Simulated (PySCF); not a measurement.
# Excited-state calculation of CH6GaN

The run: excited-state calculation of CH6GaN. Method and program: TDDFT (SCAN)/6-311G*, RKS, sfX2C (PySCF 2.14.0).

The geometry was optimised with LC-wPBE/LANL2DZ.

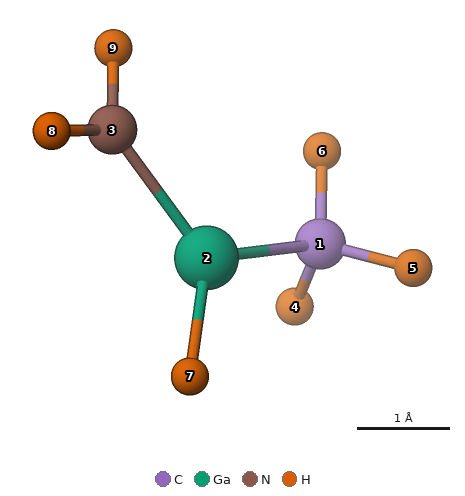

**Figure 1.** The structure (ball-and-stick view, seen at a tilt; atoms are numbered from 1 in the order of the input). Sticks mark near contacts.

**The input (calc.py)**
```python
# [CH3][GaH][NH2]
from pyscf import gto, dft, tdscf

mol = gto.Mole()
mol.atom = [
    ('C', (-0.245941, 0.904108, -1.122315)),
    ('Ga', (0.535225, -0.555029, -0.066888)),
    ('N', (-0.045116, -0.844841, 1.609923)),
    ('H', (-0.784173, 0.509543, -1.992163)),
    ('H', (0.535106, 1.571856, -1.503444)),
    ('H', (-0.947975, 1.501355, -0.531872)),
    ('H', (1.668257, -1.532496, -0.585576)),
    ('H', (0.313348, -1.581091, 2.205308)),
    ('H', (-0.763045, -0.298376, 2.069404)),
]
mol.basis = '6-311g*'
mol.cart = True
mol.verbose = 3
mol.max_memory = 1860
mol.charge = 0
mol.spin = 0
mol.build()

mf = dft.RKS(mol, xc='scan')
mf = mf.sfx2c1e()
mf = mf.density_fit()
mf.kernel()

e_tot = mf.e_tot
print(f'total energy: {e_tot:.8f} hartree')

td = mf.TDDFT()
td.nstates = 6
td.singlet = False
td.kernel()
td.analyze()
roots = td.e * 27.211386
```

Hardware: 1 thread of Intel Xeon @ 2.50GHz (Skylake/Cascade Lake), 189 GiB of memory available, shared host.

Launch command:
```bash
OMP_NUM_THREADS=1 python calc.py
```

**The program's output**
```
converged SCF energy = -2038.44923610109
total energy: -2038.44923610 hartree
Excitation energies (eV)
[4.46160445 5.75770758 5.88555941 6.49241746 6.78109856 6.93654336]

** Triplet excitation energies and oscillator strengths **
```

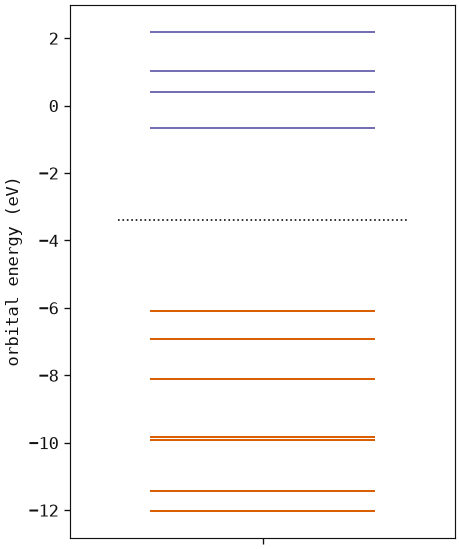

**Figure 2.** Orbital energies near the frontier; the dotted line parts filled from empty levels, and levels within 0.02 eV of each other stand side by side. Highest filled −6.08 eV, lowest empty −0.68 eV, 5.40 eV apart.

**Summary**

```csv
quantity,value
outcome,converged
total energy,−2038.449236 hartree
basis functions,103
HOMO,−6.08 eV
LUMO,−0.68 eV
dipole moment,1.16 D
wall time,4.4 min
peak memory,0.7 GiB
```
